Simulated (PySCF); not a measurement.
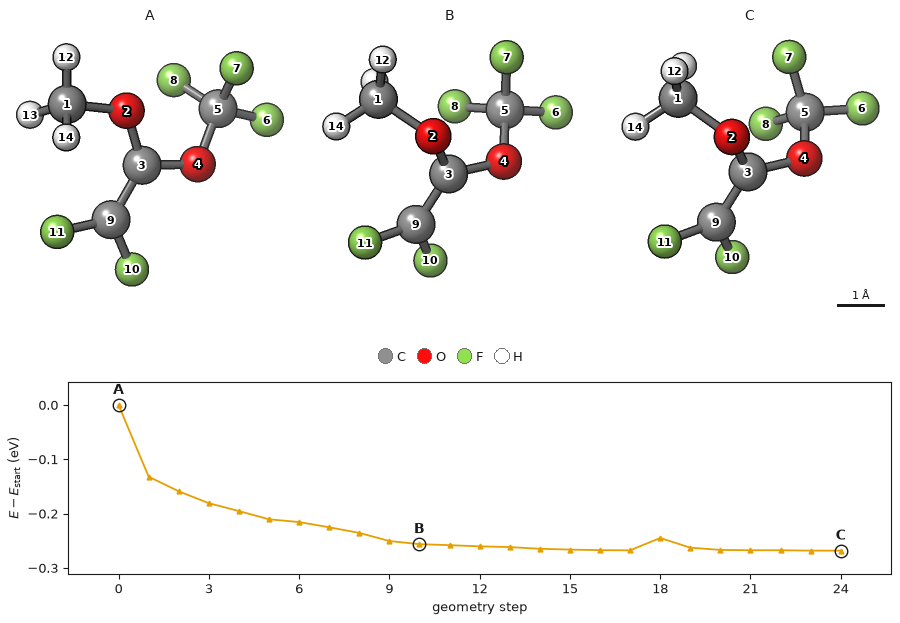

Frames of a relaxation of C$_{4}$H$_{3}$F$_{5}$O$_{2}$, marked on the history of the run. The picture is a ball-and-stick view, seen from a free direction.

The start comes from GFN2-xTB. Its atoms were then displaced at random by about 0.01 Å.

Level of theory: PBE0-D3(BJ)/def2-SVP geometry optimisation, gas phase (PySCF). 

What happens along the run?

H13 moves most after the best rigid fit: 1.54 Å. By element the largest moves are H 1.54 Å, F 1.14 Å, O 1.00 Å, C 0.41 Å. Near-neighbour distances that change, for instance: C3–O4 1.336 → 1.375 Å, C1–H12 1.061 → 1.097 Å, C1–O2 1.448 → 1.420 Å, C9–F10 1.325 → 1.304 Å. Bond angles that change, for instance: O2–C3–C9 129.1° → 124.2°, H12–C1–H13 113.3° → 109.3°, C3–C9–F11 126.6° → 122.9°. Among other motions, groups turn about O2–C3 by about 65°, C3–O4 by about 50°. Over 24 geometry steps the energy falls by 0.268 eV. The run took 6.4 min on 1 thread of Arm Neoverse V1, on a shared host. From step 0 to 10: H13 moves most (1.25 Å), energy −0.256 eV. From step 10 to 24: F8 moves most (0.53 Å), energy −0.012 eV.

```json
{"step": "0", "E − E(0), eV": "0.0000"}
{"step": "1", "E − E(0), eV": "-0.1318"}
{"step": "2", "E − E(0), eV": "-0.1588"}
{"step": "3", "E − E(0), eV": "-0.1806"}
{"step": "4", "E − E(0), eV": "-0.1951"}
{"step": "5", "E − E(0), eV": "-0.2103"}
{"step": "6", "E − E(0), eV": "-0.2153"}
{"step": "7", "E − E(0), eV": "-0.2250"}
{"step": "8", "E − E(0), eV": "-0.2353"}
{"step": "9", "E − E(0), eV": "-0.2502"}
{"step": "10", "E − E(0), eV": "-0.2561"}
{"step": "11", "E − E(0), eV": "-0.2579"}
{"step": "12", "E − E(0), eV": "-0.2600"}
{"step": "13", "E − E(0), eV": "-0.2614"}
{"step": "14", "E − E(0), eV": "-0.2645"}
{"step": "15", "E − E(0), eV": "-0.2660"}
{"step": "16", "E − E(0), eV": "-0.2670"}
{"step": "17", "E − E(0), eV": "-0.2674"}
{"step": "18", "E − E(0), eV": "-0.2447"}
{"step": "19", "E − E(0), eV": "-0.2625"}
{"step": "20", "E − E(0), eV": "-0.2667"}
{"step": "21", "E − E(0), eV": "-0.2672"}
{"step": "22", "E − E(0), eV": "-0.2672"}
{"step": "23", "E − E(0), eV": "-0.2679"}
{"step": "24", "E − E(0), eV": "-0.2680"}
```
